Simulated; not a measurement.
# FH₃NSn radical: an energy map over two coordinates

Aim: map the energy of FH₃NSn, SMILES [NH2][SnH][F], spin multiplicity 2 over two coordinates, and find its wells, ridges and stiffness.

Computed with an electronic-structure code. Level: UHF/def2-SVP.

**1. The starting structure**

SMILES `[NH2][SnH][F]`, 6 atoms, charge 0, spin multiplicity 2.

Atoms are counted from 1 here; the program's logs count them from 0.

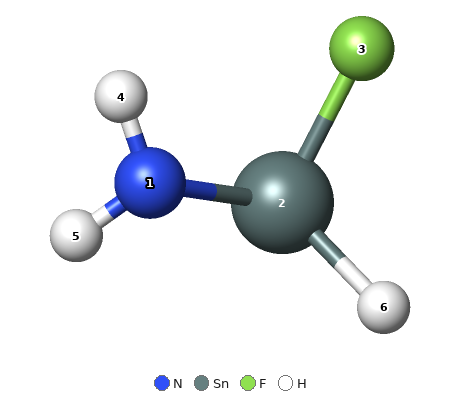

Start geometry, drawn with nitrogen blue, tin teal, fluorine green, hydrogen white; atoms are numbered from 1 in the order of the file.

Geometry (Å):

| atom | x (Å) | y (Å) | z (Å) |
| --- | --- | --- | --- |
| N1 | -0.59664 | 0.24041 | -0.84448 |
| Sn2 | 0.19372 | -0.57388 | 0.91893 |
| F3 | 2.10538 | -0.39443 | 0.44515 |
| H4 | -0.03357 | -0.01690 | -1.66937 |
| H5 | -1.57434 | -0.00943 | -1.05246 |
| H6 | -0.05255 | 0.69023 | 2.15603 |

This geometry comes from a loose relaxation at PBE in a small basis, which is not shown.

**2. Relaxing the molecule**

Input file input.yaml:

```yaml
crystal:
  periodic: [false, false, false]
  atoms:
    - { symbol: "N", position_ang: [-0.596636, 0.240408, -0.844478] }
    - { symbol: Sn, position_ang: [0.193722, -0.573881, 0.91893] }
    - { symbol: F, position_ang: [2.105377, -0.394425, 0.445147] }
    - { symbol: H, position_ang: [-0.033572, -0.016898, -1.669372] }
    - { symbol: H, position_ang: [-1.574342, -0.009434, -1.052458] }
    - { symbol: H, position_ang: [-0.05255, 0.69023, 2.15603] }
magnetization:
  spin_polarized: true
  initial_magnetization: 1
basis:
  gaussian: { orbitals: def2-SVP }
hamiltonian:
  xc: hf
output:
  forces: true
relax:
  f_tol: 0.003
  max_steps: 120
```

The run is started by

```
$ dft run input.yaml --threads 1 --pin off --max-ram 2560MiB --backend cpu --events-out ev --progress --plain --runs-dir out
```

The program printed, cut to the lines that bear on the results:

```text
Warning: RAYON_NUM_THREADS=1 ignored (pool sized by the plan → 1); use --threads N
[...]
Functional definition: HF
[...]
838 factors; integrals over basis functions are off by at most 2.1e-4 eV
[...]
mean field -10036.83501076 eV, -368.8468834342 hartree, gradient 1.8e-5 eV, S^2 0.780767; 0 other end points of the search recorded, 0 dependent functions left out
[...]
reference -10036.83501076 eV, -368.8468834342 hartree; 21, 20 occupied and 48, 49 virtual orbitals, 838 factors
relax step   1: F+E_penalty+E_count = -10036.83501076 eV  Δ(F+E_penalty+E_count) = +0.000e0 eV  max|allowed force component| = 1.304e0 eV/Å  Δτ_max = 0.0000 Å  (44 SCF iters, accepted)
[...]
relax step   4: F+E_penalty+E_count = -10036.96622328 eV  Δ(F+E_penalty+E_count) = -4.883e-3 eV  max|allowed force component| = 1.058e-1 eV/Å  Δτ_max = 0.0410 Å  (31 SCF iters, accepted)
[...]
relax step   7: F+E_penalty+E_count = -10036.96771141 eV  Δ(F+E_penalty+E_count) = -2.536e-4 eV  max|allowed force component| = 1.499e-2 eV/Å  Δτ_max = 0.0193 Å  (30 SCF iters, accepted)
[...]
relax step  10: F+E_penalty+E_count = -10036.96795586 eV  Δ(F+E_penalty+E_count) = -5.264e-5 eV  max|allowed force component| = 1.738e-2 eV/Å  Δτ_max = 0.0031 Å  (34 SCF iters, accepted)
[...]
relax step  11: F+E_penalty+E_count = -10036.96796632 eV  Δ(F+E_penalty+E_count) = -1.046e-5 eV  max|allowed force component| = 8.038e-3 eV/Å  Δτ_max = 0.0025 Å  (34 SCF iters, accepted)
[...]
relax step  12: F+E_penalty+E_count = -10036.96797186 eV  Δ(F+E_penalty+E_count) = -5.541e-6 eV  max|allowed force component| = 2.345e-3 eV/Å  Δτ_max = 0.0024 Å  (33 SCF iters, accepted)
838 factors; integrals over basis functions are off by at most 2.1e-4 eV
mean field -10036.96797186 eV, -368.8517696645 hartree, gradient 5.9e-5 eV, S^2 0.766394; 1 other end points of the search recorded, 0 dependent functions left out
[...]
reference -10036.96797186 eV, -368.8517696645 hartree; 21, 20 occupied and 48, 49 virtual orbitals, 838 factors
Total energy: -10036.96797186 eV, -368.8517696645 hartree
Atom 0 at    -0.615354     0.184424    -0.840125 Å, force    -0.002066     0.002204    -0.000956 eV/Å
Atom 1 at     0.176399    -0.486386     0.903073 Å, force    -0.002345     0.000678     0.000588 eV/Å
Atom 2 at     2.056835    -0.440140     0.451561 Å, force     0.001733     0.000374     0.000642 eV/Å
Atom 3 at    -0.021845     0.075556    -1.644727 Å, force     0.001694    -0.001008    -0.000622 eV/Å
Atom 4 at    -1.553456    -0.079948    -1.080937 Å, force    -0.000355    -0.000976     0.000729 eV/Å
Atom 5 at    -0.000580     0.682495     2.164955 Å, force     0.001339    -0.001272    -0.000381 eV/Å
Dipole moment:    -0.670029    -0.286973     0.021874 e Å
```

Run time: 23 s. Hardware: 1 thread of Arm Neoverse V2, shared host; peak memory 0.15 GiB.

Along the way: (the energy doesn't fall at every step)

| step | energy from step 1 (eV) | largest force component (eV/Å) |
| --- | --- | --- |
| 1 | 0.0000 | 1.3044 |
| 2 | -0.0894 | 0.6104 |
| 3 | -0.1263 | 0.2900 |
| 4 | -0.1312 | 0.1058 |
| 5 | -0.1094 | 0.5187 |
| 6 | -0.1324 | 0.0440 |
| 7 | -0.1327 | 0.0150 |
| 8 | -0.1328 | 0.0169 |
| 9 | -0.1329 | 0.0314 |
| 10 | -0.1329 | 0.0174 |
| 11 | -0.1330 | 0.0080 |
| 12 | -0.1330 | 0.0023 |

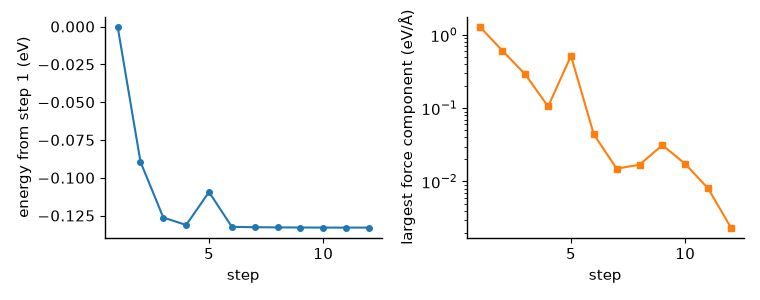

Energy and largest force along the relaxation.

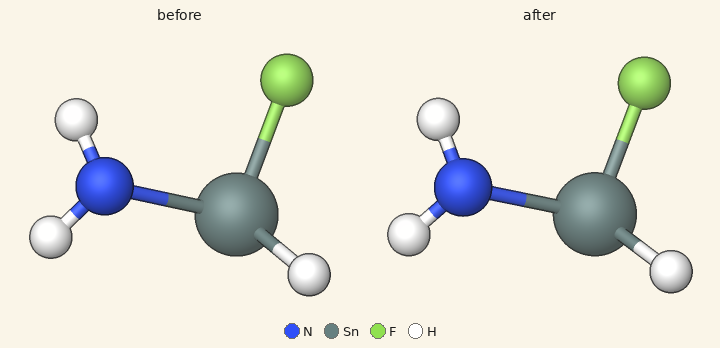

The geometry before (left) and after (right).

Distances of close pairs at the start and the end, largest changes first:

| bond | before (Å) | after (Å) | change (Å) |
| --- | --- | --- | --- |
| N1–Sn2 | 2.097 | 2.029 | -0.068 |
| Sn2–H6 | 1.786 | 1.729 | -0.057 |
| Sn2–F3 | 1.978 | 1.934 | -0.043 |
| N1–H5 | 1.030 | 1.004 | -0.026 |
| N1–H4 | 1.031 | 1.006 | -0.026 |

**3. The grid**

First coordinate, umbrella angle at N1 (between each of its bonds and their common axis; 90 is planar): 15 values from 64.1 to 115.9 °. Second coordinate, change of the bonds N1–Sn2, N1–H4, N1–H5, all alike: 15 values from −0.148 to 0.229 Å.

Nothing else is relaxed (all other coordinates rigid). Energies count from the relaxed molecule at the same level. Points are written as (first, second).

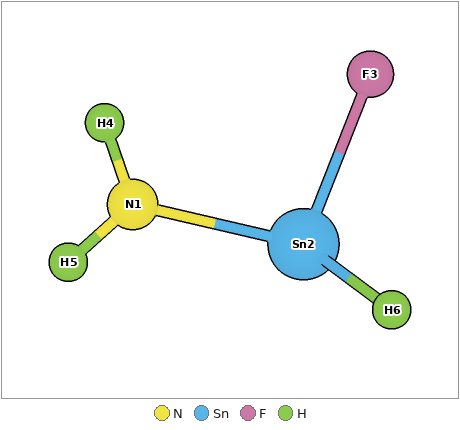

The geometry at (97.4°, −0.094 Å).

Below, 3 of the grid's runs; all are launched alike.

**4. The run at (97.4°, −0.094 Å)**

Input file input.yaml:

```yaml
crystal:
  periodic: [false, false, false]
  atoms:
    - { symbol: "N", position_ang: [-0.615354, 0.184424, -0.840125] }
    - { symbol: Sn, position_ang: [0.143747, -0.245514, 0.88671] }
    - { symbol: F, position_ang: [2.02643, -0.164516, 0.449691] }
    - { symbol: H, position_ang: [-0.07148, 0.188977, -1.571855] }
    - { symbol: H, position_ang: [-1.489764, 0.0448, -1.049703] }
    - { symbol: H, position_ang: [-0.099615, 1.039366, 2.017996] }
magnetization:
  spin_polarized: true
  initial_magnetization: 1
basis:
  gaussian: { orbitals: def2-SVP }
hamiltonian:
  xc: hf
output:
  forces: true
```

The run is started by

```
$ dft run input.yaml --threads 1 --pin off --max-ram 2560MiB --backend cpu --events-out ev --progress --plain --runs-dir out
```

The program printed, cut to the lines that bear on the results:

```text
Warning: RAYON_NUM_THREADS=1 ignored (pool sized by the plan → 1); use --threads N
[...]
[... 1 set-up line as earlier in the session ...]
[...]
762 factors; integrals over basis functions are off by at most 1.3e-3 eV
[...]
mean field -10036.35738256 eV, -368.8293309219 hartree, gradient 1.4e-5 eV, S^2 0.762740; 0 other end points of the search recorded, 0 dependent functions left out
[...]
reference -10036.35738256 eV, -368.8293309219 hartree; 21, 20 occupied and 48, 49 virtual orbitals, 762 factors
Total energy: -10036.35738256 eV, -368.8293309219 hartree
Atom 0 at    -0.615354     0.184424    -0.840125 Å, force     1.523326     1.275659     4.529834 eV/Å
Atom 1 at     0.143747    -0.245514     0.886710 Å, force     0.766171    -0.376146     1.821124 eV/Å
Atom 2 at     2.026430    -0.164516     0.449691 Å, force     0.015661    -0.010505    -0.024941 eV/Å
Atom 3 at    -0.071480     0.188977    -1.571855 Å, force     3.680147     0.045938    -4.976392 eV/Å
Atom 4 at    -1.489764     0.044800    -1.049703 Å, force    -5.988307    -0.928714    -1.438716 eV/Å
Atom 5 at    -0.099615     1.039366     2.017996 Å, force     0.003002    -0.006231     0.089091 eV/Å
Dipole moment:    -0.691604    -0.211074    -0.009774 e Å
```

Wall time 1.3 s (1 thread of Arm Neoverse V2, shared host); peak memory 0.13 GiB.

On the map this point reads 14.1 kcal/mol.

**5. Grid point (104.8°, 0.013 Å)**

Input file input.yaml:

```yaml
crystal:
  periodic: [false, false, false]
  atoms:
    - { symbol: "N", position_ang: [-0.615354, 0.184424, -0.840125] }
    - { symbol: Sn, position_ang: [0.180079, -0.520577, 0.903083] }
    - { symbol: F, position_ang: [2.060075, -0.478986, 0.449295] }
    - { symbol: H, position_ang: [-0.015682, 0.058329, -1.653944] }
    - { symbol: H, position_ang: [-1.560916, -0.098534, -1.085149] }
    - { symbol: H, position_ang: [0.011957, 0.63105, 2.181926] }
magnetization:
  spin_polarized: true
  initial_magnetization: 1
basis:
  gaussian: { orbitals: def2-SVP }
hamiltonian:
  xc: hf
output:
  forces: true
```

The run is started by

```
$ dft run input.yaml --threads 1 --pin off --max-ram 2560MiB --backend cpu --events-out ev --progress --plain --runs-dir out
```

The program printed, cut to the lines that bear on the results:

```text
Warning: RAYON_NUM_THREADS=1 ignored (pool sized by the plan → 1); use --threads N
[...]
[... 1 set-up line as earlier in the session ...]
[...]
767 factors; integrals over basis functions are off by at most 1.0e-3 eV
[...]
mean field -10036.95871312 eV, -368.8514294121 hartree, gradient 1.9e-5 eV, S^2 0.767194; 0 other end points of the search recorded, 0 dependent functions left out
[...]
reference -10036.95871312 eV, -368.8514294121 hartree; 21, 20 occupied and 48, 49 virtual orbitals, 767 factors
Total energy: -10036.95871312 eV, -368.8514294121 hartree
Atom 0 at    -0.615354     0.184424    -0.840125 Å, force    -0.136683    -0.297137    -0.451058 eV/Å
Atom 1 at     0.180079    -0.520577     0.903083 Å, force    -0.077923     0.059178    -0.170961 eV/Å
Atom 2 at     2.060075    -0.478986     0.449295 Å, force     0.001767     0.001741     0.004857 eV/Å
Atom 3 at    -0.015682     0.058329    -1.653944 Å, force    -0.343847     0.071787     0.478059 eV/Å
Atom 4 at    -1.560916    -0.098534    -1.085149 Å, force     0.554555     0.163249     0.148846 eV/Å
Atom 5 at     0.011957     0.631050     2.181926 Å, force     0.002131     0.001182    -0.009743 eV/Å
Dipole moment:    -0.667104    -0.297416     0.025664 e Å
```

It took 1.4 s on 1 thread of Arm Neoverse V2, shared host; peak memory 0.13 GiB.

Energy on the map's scale: 0.21 kcal/mol.

**6. Grid point (101.1°, 0.148 Å)**

Input file input.yaml:

```yaml
crystal:
  periodic: [false, false, false]
  atoms:
    - { symbol: "N", position_ang: [-0.615354, 0.184424, -0.840125] }
    - { symbol: Sn, position_ang: [0.237464, -0.434532, 1.064498] }
    - { symbol: F, position_ang: [2.119072, -0.373503, 0.619676] }
    - { symbol: H, position_ang: [0.069761, 0.115759, -1.765863] }
    - { symbol: H, position_ang: [-1.706651, -0.064734, -1.112125] }
    - { symbol: H, position_ang: [0.032304, 0.786374, 2.271662] }
magnetization:
  spin_polarized: true
  initial_magnetization: 1
basis:
  gaussian: { orbitals: def2-SVP }
hamiltonian:
  xc: hf
output:
  forces: true
```

The run is started by

```
$ dft run input.yaml --threads 1 --pin off --max-ram 2560MiB --backend cpu --events-out ev --progress --plain --runs-dir out
```

The program printed, cut to the lines that bear on the results:

```text
Warning: RAYON_NUM_THREADS=1 ignored (pool sized by the plan → 1); use --threads N
[...]
[... 1 set-up line as earlier in the session ...]
[...]
765 factors; integrals over basis functions are off by at most 1.4e-3 eV
[...]
mean field -10035.93744471 eV, -368.8138984903 hartree, gradient 2.4e-5 eV, S^2 0.784072; 0 other end points of the search recorded, 0 dependent functions left out
[...]
reference -10035.93744471 eV, -368.8138984903 hartree; 21, 20 occupied and 48, 49 virtual orbitals, 765 factors
Total energy: -10035.93744471 eV, -368.8138984903 hartree
Atom 0 at    -0.615354     0.184424    -0.840125 Å, force    -0.859358    -1.135790    -2.797278 eV/Å
Atom 1 at     0.237464    -0.434532     1.064498 Å, force    -0.806555     0.278101    -1.948575 eV/Å
Atom 2 at     2.119072    -0.373503     0.619676 Å, force    -0.035879     0.051613     0.036575 eV/Å
Atom 3 at     0.069761     0.115759    -1.765863 Å, force    -2.940213    -0.030746     3.756961 eV/Å
Atom 4 at    -1.706651    -0.064734    -1.112125 Å, force     4.631926     0.762583     0.991499 eV/Å
Atom 5 at     0.032304     0.786374     2.271662 Å, force     0.010078     0.074239    -0.039182 eV/Å
Dipole moment:    -0.636774    -0.254706     0.087906 e Å
```

Wall time 2.4 s (1 thread of Arm Neoverse V2, shared host); peak memory 0.13 GiB.

That is 23.8 kcal/mol from the zero.

(Continued in part 2 of 2.)
